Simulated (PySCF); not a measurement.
# cyclopropylmethanol (C4H8O): a tour of settings

Aim: see how cyclopropylmethanol (C4H8O) (`OCC1CC1`) answers to the choice of functional, basis, grid and SCF options.

Programs: PySCF 2.14.0, with density-fitted response routines of our own. Each step states its level of theory. These are calculated values for one molecule, in the gas phase or a continuum, unless marked as measured. Atoms count from 0, in the outputs and in this text.

### Step 1. Starting geometry

13 atoms, charge 0, multiplicity 1; geometry from: GFN2-xTB.

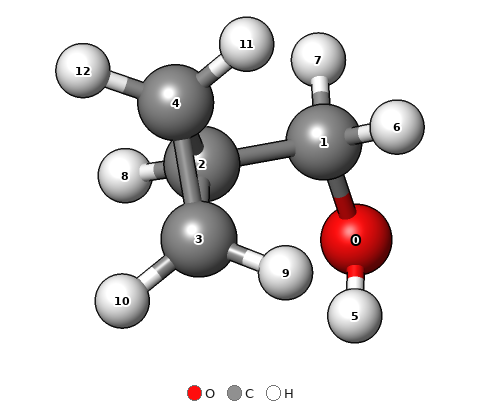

As it starts; oxygen red, carbon grey, hydrogen white, atoms numbered.

### Step 2. TDDFT and polarisability: CAM-B3LYP/pcseg-1

What the job is given:

```
{"job": {"kind": "uv", "xc": "CAM-B3LYP", "basis": "pcseg-1", "nstates": 6, "ntriplets": 2, "tda": false, "scf": {"damp": 2.0, "max_cycle": 73}}, "charge": 0, "multiplicity": 1}
O      2.074350    -0.808856    -0.619076
C      1.307485     0.257406    -0.105323
C     -0.146511     0.169595    -0.510246
C     -1.088722    -0.669358     0.302649
C     -1.197053     0.824522     0.332563
H      1.658960    -1.637461    -0.353478
H      1.386393     0.291741     0.991946
H      1.764197     1.163794    -0.512620
H     -0.290602     0.174604    -1.583961
H     -0.704997    -1.164105     1.183187
H     -1.855019    -1.231119    -0.209411
H     -0.877740     1.338178     1.226758
H     -2.035130     1.291546    -0.160716
```

Level: TDDFT CAM-B3LYP/pcseg-1, vertical, gas phase, core orbitals frozen in the response.

Run with:

```sh
$ OMP_NUM_THREADS=1 python probes_run.py task.json out
```

The driver reads the jobs from task.json and runs them one after another.

Standard output:

```text
damping 2.00 in the first 6 cycles
final grid: 99016 points
cycle   1  E = -232.1954896581  dE =  8.082e-01  |g| = 5.718e-01  |ddm| = 3.332e+00
cycle   2  E = -231.6216567399  dE =  5.738e-01  |g| = 1.807e+00  |ddm| = 8.924e-01
cycle   3  E = -225.8093453905  dE =  5.812e+00  |g| = 4.455e+00  |ddm| = 4.138e+00
cycle   4  E = -147.1124125645  dE =  7.870e+01  |g| = 1.401e+01  |ddm| = 1.316e+01
cycle   5  E = -77.7217849032  dE =  6.939e+01  |g| = 8.603e+00  |ddm| = 3.753e+01
cycle   6  E = -155.0340288418  dE = -7.731e+01  |g| = 1.113e+01  |ddm| = 4.524e+01
cycle   7  E = -105.5732308422  dE =  4.946e+01  |g| = 1.450e+01  |ddm| = 1.959e+01
cycle   8  E = -205.9237498008  dE = -1.004e+02  |g| = 6.437e+00  |ddm| = 3.416e+01
cycle   9  E = -209.8909783735  dE = -3.967e+00  |g| = 7.514e+00  |ddm| = 3.426e+01
cycle  10  E = -227.8491130722  dE = -1.796e+01  |g| = 3.419e+00  |ddm| = 1.282e+01
cycle  11  E = -227.6751430030  dE =  1.740e-01  |g| = 3.792e+00  |ddm| = 9.573e+00
cycle  12  E = -232.1709091655  dE = -4.496e+00  |g| = 5.544e-01  |ddm| = 1.119e+01
cycle  13  E = -232.2273761559  dE = -5.647e-02  |g| = 3.787e-01  |ddm| = 8.815e-01
cycle  14  E = -232.2553602200  dE = -2.798e-02  |g| = 1.276e-01  |ddm| = 3.191e-01
cycle  15  E = -232.2604098482  dE = -5.050e-03  |g| = 3.061e-02  |ddm| = 2.068e-01
cycle  16  E = -232.2607241173  dE = -3.143e-04  |g| = 6.942e-03  |ddm| = 7.321e-02
cycle  17  E = -232.2607367440  dE = -1.263e-05  |g| = 2.344e-03  |ddm| = 1.204e-02
cycle  18  E = -232.2607380923  dE = -1.348e-06  |g| = 7.588e-04  |ddm| = 3.308e-03
cycle  19  E = -232.2607382447  dE = -1.524e-07  |g| = 1.347e-04  |ddm| = 9.755e-04
cycle  20  E = -232.2607382498  dE = -5.042e-09  |g| = 5.936e-05  |ddm| = 2.404e-04
cycle  21  E = -232.2607382507  dE = -9.855e-10  |g| = 1.506e-05  |ddm| = 8.604e-05
converged SCF energy = -232.2607382507

Static polarisability (au): isotropic 44.991, principal 40.432 45.634 48.909

Singlet excitations
state   eV       nm        f      main configurations
  1   7.5012    165.3   0.00596   H->L 0.76
  2   8.6162    143.9   0.00116   H->L+1 0.59, H-2->L+1 0.14
  3   8.7336    142.0   0.03321   H->L+2 0.70
  4   8.7877    141.1   0.00499   H-1->L 0.73, H-1->L+1 0.19
  5   8.9042    139.2   0.00445   H-1->L+1 0.67, H-1->L 0.15, H-1->L+2 0.11
  6   9.0180    137.5   0.01653   H-2->L 0.68, H->L+3 0.15

Triplet excitations (Tamm-Dancoff, eV): 7.0437 8.3685
```

It took 79 s on 1 thread of Intel Xeon at 2.50GHz, shared host.

Despite a damping factor outside the range 0 to 1, the SCF converged in 21 cycles.

Frontier orbitals and where they lie:

| orbital | eV | atoms |
| --- | --- | --- |
| HOMO−3 | -11.06 | O0 41 %, C1 12 %, C2 11 % |
| HOMO−2 | -10.06 | C4 29 %, C2 27 %, O0 18 % |
| HOMO−1 | -9.85 | C3 42 %, C2 21 %, C4 14 % |
| HOMO | -9.11 | O0 62 %, C2 11 %, C1 8 % |
| LUMO | 2.33 | H5 34 %, H9 18 %, H6 10 % |
| LUMO+1 | 2.59 | H12 25 %, H8 23 %, H10 14 % |
| LUMO+2 | 2.81 | H11 33 %, H5 13 %, C4 12 % |

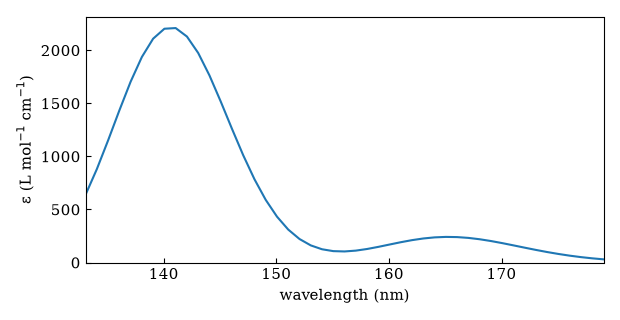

Absorption spectrum: each of the 6 states is a Gaussian band of 0.4 eV half-width at 1/e. Beyond the last state computed it falls off for lack of states.

Ground-state properties from the same run:

| property | computed |
| --- | --- |
| dipole moment (D) | 1.76 |
| polarisability (Å³) | 6.67 |
| HOMO–LUMO gap (eV) | 11.44 |
| −ε(HOMO) (eV) | 9.11 |

### Step 3. Indirect couplings: PBE0/aug-pcSseg-1 in acetonitrile

The job, as its differences from that of step 2:

```diff
@@ -1,2 +1,2 @@
-{"job": {"kind": "uv", "xc": "CAM-B3LYP", "basis": "pcseg-1", "nstates": 6, "ntriplets": 2, "tda": false, "scf": {"damp": 2.0, "max_cycle": 73}}, "charge": 0, "multiplicity": 1}
+{"job": {"kind": "j", "xc": "PBE0", "basis": "aug-pcSseg-1", "solvent": "acetonitrile"}, "charge": 0, "multiplicity": 1}
 O      2.074350    -0.808856    -0.619076
```

Method: PBE0/aug-pcSseg-1 indirect spin-spin coupling, non-relativistic, IEF-PCM acetonitrile.

Standard output:

```text
coarse grid: 10392 points
cycle   1  E = -232.0354477042  dE =  6.403e-01  |g| = 6.047e-01  |ddm| = 5.199e+00
cycle   2  E = -231.9709573293  dE =  6.449e-02  |g| = 8.595e-01  |ddm| = 1.781e+00
cycle   3  E = -232.1069656088  dE = -1.360e-01  |g| = 6.956e-02  |ddm| = 1.066e+00
cycle   4  E = -232.1077621469  dE = -7.965e-04  |g| = 3.171e-02  |ddm| = 1.531e-01
cycle   5  E = -232.1079986821  dE = -2.365e-04  |g| = 4.121e-03  |ddm| = 5.389e-02
cycle   6  E = -232.1080020934  dE = -3.411e-06  |g| = 1.024e-03  |ddm| = 1.062e-02
final grid: 99016 points
cycle   7  E = -232.1484002791  dE = -3.686e-05  |g| = 9.715e-03  |ddm| = 1.502e-01
cycle   8  E = -232.1483831875  dE =  1.709e-05  |g| = 1.362e-02  |ddm| = 3.490e-02
cycle   9  E = -232.1484202763  dE = -3.709e-05  |g| = 1.053e-03  |ddm| = 1.868e-02
cycle  10  E = -232.1484204989  dE = -2.226e-07  |g| = 1.657e-04  |ddm| = 1.525e-03
cycle  11  E = -232.1484205047  dE = -5.795e-09  |g| = 4.520e-05  |ddm| = 4.361e-04
cycle  12  E = -232.1484205051  dE = -3.956e-10  |g| = 1.557e-05  |ddm| = 1.059e-04
converged SCF energy = -232.1484205051

Indirect spin-spin couplings (Hz)
  i      j    bonds     total        FC       PSO       DSO        SD
  0 O    1 C    1      9.084    10.279    -1.093    -0.102         -
  0 O    2 C    2     -0.649    -1.055     0.407    -0.001         -
  0 O    3 C    3     -0.586    -0.642     0.039     0.016         -
  0 O    4 C    3     -1.029    -1.351     0.275     0.047         -
  0 O    5 H    1    -86.159   -75.238   -10.589    -0.332         -
  0 O    6 H    2     -2.210    -1.816    -0.569     0.175         -
  0 O    7 H    2    -10.083    -9.431    -0.763     0.111         -
  0 O    8 H    3     -0.306    -0.302    -0.042     0.038         -
  0 O   10 H    4     -0.382    -0.396    -0.112     0.126         -
  0 O   11 H    4      0.384     0.283    -0.054     0.155         -
  1 C    2 C    1     65.505    66.268    -1.028     0.264         -
  1 C    3 C    2     -1.944    -1.770    -0.172    -0.003         -
  1 C    4 C    2      0.028     0.182    -0.153    -0.001         -
  1 C    5 H    2     -2.399    -2.538     0.678    -0.539         -
  1 C    6 H    1    154.913   153.775     0.130     1.008         -
  1 C    7 H    1    159.122   157.988     0.172     0.962         -
  1 C    8 H    2     -1.887    -1.743    -0.026    -0.119         -
  1 C    9 H    3      4.267     4.340    -0.168     0.095         -
  1 C   10 H    3      1.674     1.776     0.292    -0.394         -
  1 C   11 H    3      4.239     4.207    -0.087     0.118         -
  1 C   12 H    3      2.950     3.023     0.300    -0.373         -
  2 C    3 C    1     29.799    30.560    -0.972     0.211         -
  2 C    4 C    1     29.604    30.405    -1.009     0.208         -
  2 C    5 H    3      1.050     1.018    -0.089     0.121         -
  2 C    6 H    2     -1.976    -1.892    -0.042    -0.042         -
  2 C    7 H    2     -3.936    -3.794    -0.099    -0.043         -
  2 C    8 H    1    169.306   167.569     0.658     1.080         -
  2 C    9 H    2     -2.783    -2.859     0.342    -0.267         -
  2 C   10 H    2     -2.998    -3.052     0.340    -0.285         -
  2 C   11 H    2     -2.956    -3.041     0.355    -0.270         -
  2 C   12 H    2     -3.131    -3.163     0.322    -0.290         -
  3 C    4 C    1     30.355    31.006    -0.827     0.176         -
  3 C    6 H    3      2.579     2.493     0.031     0.055         -
  3 C    7 H    3      6.721     6.858     0.328    -0.464         -
  3 C    8 H    2     -2.023    -2.036     0.310    -0.296         -
  3 C    9 H    1    164.972   163.206     0.917     0.849         -
  3 C   10 H    1    163.904   162.174     0.923     0.808         -
  3 C   11 H    2     -3.108    -3.147     0.390    -0.350         -
  3 C   12 H    2     -3.345    -3.391     0.421    -0.374         -
  4 C    5 H    4     -0.404    -0.344     0.200    -0.260         -
  4 C    6 H    3      1.065     0.973     0.016     0.076         -
  4 C    7 H    3      0.152     0.204     0.101    -0.153         -
  4 C    8 H    2     -2.793    -2.794     0.312    -0.312         -
  4 C    9 H    2     -3.252    -3.303     0.393    -0.343         -
  4 C   10 H    2     -3.176    -3.220     0.417    -0.372         -
  4 C   11 H    1    165.274   163.517     0.928     0.829         -
  4 C   12 H    1    164.880   163.158     0.926     0.796         -
  5 H    6 H    3      0.286     0.505     0.928    -1.147         -
  5 H    7 H    3     11.890    12.326     4.184    -4.620         -
  5 H    8 H    4     -0.255    -0.106     0.422    -0.571         -
  5 H    9 H    5      0.244     0.032    -1.441     1.653         -
  5 H   10 H    5      0.154     0.159    -0.179     0.173         -
  5 H   12 H    5     -0.216    -0.048     1.138    -1.306         -
  6 H    7 H    2    -12.715   -12.539     1.888    -2.063         -
  6 H    8 H    3      7.696     8.106     2.429    -2.839         -
  6 H   10 H    4     -0.436    -0.239     1.470    -1.667         -
  6 H   12 H    4     -0.420    -0.245     1.428    -1.602         -
  7 H    8 H    3      2.596     2.666     0.306    -0.377         -
  7 H    9 H    4     -0.704    -0.446     1.381    -1.639         -
  7 H   10 H    4      0.833     1.070     1.632    -1.868         -
  7 H   11 H    4     -0.274    -0.218     0.123    -0.179         -
  7 H   12 H    4     -0.355    -0.199     0.882    -1.038         -
  8 H    9 H    3      3.263     3.579     2.442    -2.758         -
  8 H   10 H    3      6.014     6.056     0.225    -0.267         -
  8 H   11 H    3      3.361     3.684     2.454    -2.777         -
  8 H   12 H    3      6.705     6.757     0.248    -0.300         -
  9 H   10 H    2     -7.631    -7.539     2.876    -2.969         -
  9 H   11 H    3      7.482     7.526     0.286    -0.330         -
  9 H   12 H    3      3.911     4.224     2.502    -2.815         -
 10 H   11 H    3      4.048     4.364     2.516    -2.832         -
 10 H   12 H    3      6.911     6.980     0.435    -0.504         -
 11 H   12 H    2     -7.611    -7.506     2.936    -3.041         -
```

Run time: 1.9 min. Hardware: 1 thread of Intel Xeon at 2.50GHz, shared host; peak memory 0.84 GiB.

This basis has no tight s functions, so the Fermi-contact terms are rough.

Couplings of 1 Hz or more, nine at most for each number of bonds, with means over like pairs (isotopes 13C, 1H, 17O):

| pair | bonds | J (Hz) | Fermi contact (Hz) | dihedral (°) |
| --- | --- | --- | --- | --- |
| C2–H8 | 1 | 169.3 | 167.6 | – |
| C3–H9 | 1 | 165.1 | 163.4 | – |
| C3–H10 | 1 | 164.4 | 162.7 | – |
| C1–H6 | 1 | 157.0 | 155.9 | – |
| O0–H5 | 1 | -86.2 | -75.2 | – |
| C1–C2 | 1 | 65.5 | 66.3 | – |
| C3–C4 | 1 | 30.4 | 31.0 | – |
| C2–C3 | 1 | 29.7 | 30.5 | – |
| O0–C1 | 1 | 9.1 | 10.3 | – |
| H6–H7 | 2 | -12.7 | -12.5 | – |
| H9–H10 | 2 | -7.6 | -7.5 | – |
| O0–H6 | 2 | -6.1 | -5.6 | – |
| C3–H12 | 2 | -3.3 | -3.3 | – |
| C3–H11 | 2 | -3.2 | -3.2 | – |
| C2–H10 | 2 | -3.1 | -3.1 | – |
| C2–H6 | 2 | -3.0 | -2.8 | – |
| C2–H9 | 2 | -2.9 | -3.0 | – |
| C3–H8 | 2 | -2.4 | -2.4 | – |
| H9–H11 | 3 | 7.5 | 7.5 | 1 |
| H10–H12 | 3 | 6.9 | 7.0 | 0 |
| H8–H10 | 3 | 6.4 | 6.4 | 0 |
| H5–H6 | 3 | 6.1 | 6.4 | – |
| H6–H8 | 3 | 5.1 | 5.4 | – |
| C1–H9 | 3 | 4.3 | 4.3 | 2 |
| H9–H12 | 3 | 4.0 | 4.3 | -143 |
| C3–H7 | 3 | 3.9 | 3.9 | – |
| H8–H9 | 3 | 3.3 | 3.6 | 145 |

The spin-dipole term was not solved, so all couplings lack that part.

The response was solved for the nuclei of C, H alone, so couplings that need other nuclei can be missing.

Quadrupole couplings from the field gradients of the same density:

| atom | isotope | eQq/h (MHz) | η |
| --- | --- | --- | --- |
| O0 | 17O | 10.9 | 0.92 |

### Step 4. J couplings: PBE0/pcSseg-1

The job, as its differences from that of step 3:

```diff
@@ -1,2 +1,2 @@
-{"job": {"kind": "j", "xc": "PBE0", "basis": "aug-pcSseg-1", "solvent": "acetonitrile"}, "charge": 0, "multiplicity": 1}
+{"job": {"kind": "j", "xc": "PBE0", "basis": "pcSseg-1"}, "charge": 0, "multiplicity": 1}
 O      2.074350    -0.808856    -0.619076
```

Level: PBE0/pcSseg-1 indirect spin-spin coupling, non-relativistic, gas phase.

Standard output:

```text
coarse grid: 10392 points
cycle   1  E = -232.0103848174  dE =  6.543e-01  |g| = 6.213e-01  |ddm| = 3.019e+00
cycle   2  E = -231.9597140814  dE =  5.067e-02  |g| = 8.336e-01  |ddm| = 1.137e+00
cycle   3  E = -232.0854469426  dE = -1.257e-01  |g| = 6.532e-02  |ddm| = 7.107e-01
cycle   4  E = -232.0861386343  dE = -6.917e-04  |g| = 3.062e-02  |ddm| = 7.050e-02
cycle   5  E = -232.0863568856  dE = -2.183e-04  |g| = 4.685e-03  |ddm| = 2.923e-02
cycle   6  E = -232.0863613014  dE = -4.416e-06  |g| = 1.257e-03  |ddm| = 4.789e-03
final grid: 99016 points
cycle   7  E = -232.1267342375  dE = -3.040e-05  |g| = 9.673e-03  |ddm| = 2.565e-02
cycle   8  E = -232.1267174563  dE =  1.678e-05  |g| = 1.342e-02  |ddm| = 1.749e-02
cycle   9  E = -232.1267544789  dE = -3.702e-05  |g| = 9.334e-04  |ddm| = 1.036e-02
cycle  10  E = -232.1267546505  dE = -1.716e-07  |g| = 1.723e-04  |ddm| = 8.166e-04
cycle  11  E = -232.1267546562  dE = -5.729e-09  |g| = 4.148e-05  |ddm| = 1.859e-04
cycle  12  E = -232.1267546566  dE = -3.336e-10  |g| = 1.393e-05  |ddm| = 4.236e-05
converged SCF energy = -232.1267546566

Indirect spin-spin couplings (Hz)
  i      j    bonds     total        FC       PSO       DSO        SD
  0 O    1 C    1     11.439    12.397    -0.857    -0.100         -
  0 O    2 C    2     -1.028    -1.457     0.429    -0.000         -
  0 O    3 C    3     -0.554    -0.603     0.032     0.016         -
  0 O    4 C    3     -0.578    -0.921     0.296     0.047         -
  0 O    5 H    1    -73.345   -60.966   -12.020    -0.359         -
  0 O    6 H    2     -3.033    -2.662    -0.548     0.176         -
  0 O    7 H    2    -12.733   -12.097    -0.745     0.110         -
  0 O    8 H    3     -0.180    -0.199    -0.019     0.038         -
  0 O   10 H    4     -0.381    -0.374    -0.134     0.126         -
  0 O   11 H    4      0.318     0.220    -0.057     0.155         -
  1 C    2 C    1     59.000    59.715    -0.978     0.263         -
  1 C    3 C    2     -2.103    -1.925    -0.175    -0.003         -
  1 C    4 C    2      0.007     0.158    -0.150    -0.002         -
  1 C    5 H    2     -2.356    -2.446     0.629    -0.539         -
  1 C    6 H    1    151.035   149.736     0.279     1.020         -
  1 C    7 H    1    158.019   156.805     0.248     0.966         -
  1 C    8 H    2     -1.902    -1.780    -0.004    -0.118         -
  1 C    9 H    3      4.985     5.046    -0.156     0.095         -
  1 C   10 H    3      1.870     1.981     0.283    -0.394         -
  1 C   11 H    3      4.550     4.518    -0.086     0.118         -
  1 C   12 H    3      2.892     2.978     0.287    -0.373         -
  2 C    3 C    1     25.899    26.614    -0.926     0.210         -
  2 C    4 C    1     25.912    26.709    -1.004     0.207         -
  2 C    5 H    3      0.906     0.865    -0.081     0.121         -
  2 C    6 H    2     -0.767    -0.692    -0.034    -0.041         -
  2 C    7 H    2     -2.510    -2.375    -0.091    -0.043         -
  2 C    8 H    1    165.493   163.672     0.739     1.081         -
  2 C    9 H    2     -2.361    -2.450     0.355    -0.266         -
  2 C   10 H    2     -2.455    -2.518     0.347    -0.284         -
  2 C   11 H    2     -2.550    -2.638     0.357    -0.269         -
  2 C   12 H    2     -2.601    -2.633     0.322    -0.290         -
  3 C    4 C    1     25.574    26.179    -0.781     0.175         -
  3 C    6 H    3      2.783     2.696     0.032     0.055         -
  3 C    7 H    3      7.057     7.199     0.322    -0.465         -
  3 C    8 H    2     -1.791    -1.805     0.311    -0.297         -
  3 C    9 H    1    164.233   162.353     1.022     0.858         -
  3 C   10 H    1    167.213   165.418     0.982     0.813         -
  3 C   11 H    2     -2.961    -2.999     0.388    -0.350         -
  3 C   12 H    2     -2.906    -2.953     0.420    -0.373         -
  4 C    5 H    4     -0.477    -0.411     0.193    -0.260         -
  4 C    6 H    3      1.102     1.008     0.019     0.075         -
  4 C    7 H    3      0.130     0.185     0.098    -0.154         -
  4 C    8 H    2     -2.561    -2.555     0.306    -0.312         -
  4 C    9 H    2     -3.089    -3.148     0.400    -0.341         -
  4 C   10 H    2     -2.948    -2.996     0.420    -0.372         -
  4 C   11 H    1    166.303   164.477     0.992     0.834         -
  4 C   12 H    1    168.348   166.569     0.978     0.801         -
  5 H    6 H    3     -0.047     0.191     0.901    -1.139         -
  5 H    7 H    3     11.560    12.109     4.058    -4.607         -
  5 H    8 H    4     -0.356    -0.189     0.398    -0.564         -
  5 H    9 H    5      0.281     0.033    -1.397     1.645         -
  5 H   12 H    5     -0.288    -0.085     1.102    -1.305         -
  6 H    7 H    2    -11.612   -11.500     1.937    -2.049         -
  6 H    8 H    3      7.860     8.300     2.394    -2.834         -
  6 H   10 H    4     -0.572    -0.333     1.427    -1.666         -
  6 H   12 H    4     -0.508    -0.295     1.388    -1.601         -
  7 H    8 H    3      2.347     2.410     0.308    -0.372         -
  7 H    9 H    4     -0.856    -0.565     1.347    -1.638         -
  7 H   10 H    4      0.753     1.034     1.586    -1.867         -
  7 H   11 H    4     -0.240    -0.176     0.116    -0.180         -
  7 H   12 H    4     -0.426    -0.238     0.849    -1.037         -
  8 H    9 H    3      3.441     3.804     2.392    -2.754         -
  8 H   10 H    3      5.929     5.972     0.222    -0.264         -
  8 H   11 H    3      3.462     3.832     2.404    -2.774         -
  8 H   12 H    3      6.542     6.597     0.243    -0.298         -
  9 H   10 H    2     -7.582    -7.476     2.848    -2.954         -
  9 H   11 H    3      7.236     7.291     0.270    -0.324         -
  9 H   12 H    3      3.825     4.203     2.431    -2.809         -
 10 H   11 H    3      3.965     4.349     2.443    -2.827         -
 10 H   12 H    3      6.748     6.828     0.419    -0.499         -
 11 H   12 H    2     -7.718    -7.591     2.902    -3.028         -
```

Wall time 50 s (1 thread of Intel Xeon at 2.50GHz, shared host); peak memory 0.62 GiB.

The basis is not made for couplings: without tight functions at the nuclei these values are rough.

Key values: J(C3,H10) 167.8 Hz, J(C2,H8) 165.5 Hz, J(C3,H9) 165.3 Hz (means over like pairs).

### Step 5. TDDFT and polarisability: HSE06/6-31++G**

The job, as its differences from that of step 4:

```diff
@@ -1,2 +1,2 @@
-{"job": {"kind": "j", "xc": "PBE0", "basis": "pcSseg-1"}, "charge": 0, "multiplicity": 1}
+{"job": {"kind": "uv", "xc": "HSE06", "basis": "6-31++G**", "nstates": 3, "ntriplets": 5, "tda": true, "scf": {"guess": "vsap"}, "grid": 3}, "charge": 0, "multiplicity": 1}
 O      2.074350    -0.808856    -0.619076
```

Method: TDA HSE06/6-31++G**, vertical, gas phase, core orbitals frozen in the response.

Standard output:

```text
final grid: 149024 points
cycle   1  E = -224.7594747729  dE =  6.110e+00  |g| = 4.264e+00  |ddm| = 4.843e+02
cycle   2  E = -219.0737967941  dE =  5.686e+00  |g| = 6.749e+00  |ddm| = 4.847e+02
cycle   3  E = -230.9844872319  dE = -1.191e+01  |g| = 2.140e+00  |ddm| = 7.187e+00
cycle   4  E = -231.8547064833  dE = -8.702e-01  |g| = 1.136e+00  |ddm| = 9.179e+00
cycle   5  E = -232.1771930802  dE = -3.225e-01  |g| = 2.190e-01  |ddm| = 7.132e+00
cycle   6  E = -232.1860018716  dE = -8.809e-03  |g| = 1.437e-01  |ddm| = 8.877e-01
cycle   7  E = -232.1900579048  dE = -4.056e-03  |g| = 3.491e-02  |ddm| = 3.062e-01
cycle   8  E = -232.1902878101  dE = -2.299e-04  |g| = 7.334e-03  |ddm| = 8.371e-02
cycle   9  E = -232.1902995926  dE = -1.178e-05  |g| = 2.619e-03  |ddm| = 2.357e-02
cycle  10  E = -232.1903012255  dE = -1.633e-06  |g| = 3.886e-04  |ddm| = 7.046e-03
cycle  11  E = -232.1903012638  dE = -3.826e-08  |g| = 9.051e-05  |ddm| = 1.887e-03
cycle  12  E = -232.1903012655  dE = -1.750e-09  |g| = 3.876e-05  |ddm| = 2.354e-04
cycle  13  E = -232.1903012659  dE = -3.596e-10  |g| = 8.782e-06  |ddm| = 1.239e-04
converged SCF energy = -232.1903012659

Static polarisability (au): isotropic 50.201, principal 45.020 50.237 55.348

Singlet excitations
state   eV       nm        f      main configurations
  1   6.5547    189.2   0.00810   H->L 0.84, H->L+1 0.11
  2   7.0199    176.6   0.00326   H->L+1 0.84, H->L 0.12
  3   7.1691    172.9   0.02987   H->L+2 0.97

Triplet excitations (Tamm-Dancoff, eV): 6.3342 6.9237 7.0747 7.2308 7.3360
```

Run time: 2.2 min. Hardware: 1 thread of Intel Xeon at 2.50GHz, shared host; peak memory 0.68 GiB.

Key values: HOMO -7.33 eV, LUMO -0.26 eV; lowest singlet 6.55 eV.

(Continued in part 2 of 2.)
